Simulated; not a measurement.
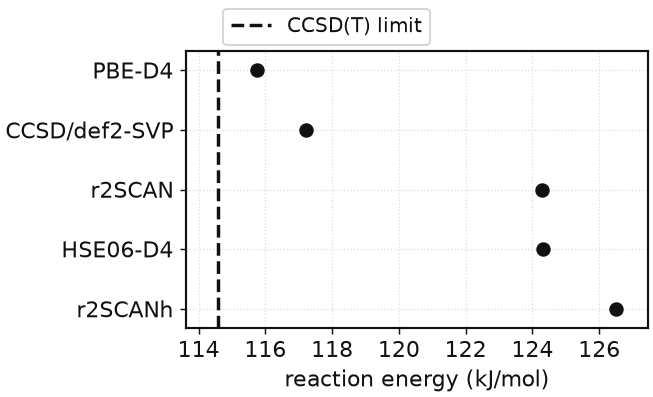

Electronic reaction energy of CH₄ClIn ([CH3][InH][Cl]) + CH₅N (CN) → C₂H₈InN (C[NH][InH][CH3]) + HCl (Cl) (SMILES in brackets) at several levels (functionals in def2-TZVPP unless a basis is named), isolated molecules at PBE0-D4 triple-zeta geometries, minima by their frequencies, no zero-point or thermal terms. The line is frozen-core CCSD(T) at the basis limit (MP2 extrapolated from triple and quadruple zeta, plus CCSD(T) less MP2 in a smaller set). No dispersion term is added to r2SCAN and r2SCANh. The distance of CCSD/def2-SVP to the limit includes basis error. Core potentials past Kr.

What do zero-point energy and temperature add?

Zero-point change −13.4 kJ/mol; at 298.15 K and 1 bar the CCSD(T) limit plus thermal terms gives an enthalpy of reaction of 103.9 and a free energy of 109.8 kJ/mol (harmonic PBE0-D4 modes, ideal gas).

Give the values.

| level | kJ/mol | less CCSD(T) limit |
| --- | --- | --- |
| PBE-D4 | 115.8 | 1.2 |
| CCSD/def2-SVP | 117.2 | 2.6 |
| r2SCAN | 124.3 | 9.7 |
| HSE06-D4 | 124.3 | 9.7 |
| r2SCANh | 126.5 | 11.9 |
| CCSD(T) limit | 114.6 | 0.0 |

Note: outer-core shells are correlated without core-valence functions, which makes the correlated values less sure; spin-orbit coupling is left out, and with In it can shift these values; one conformer of each flexible molecule.
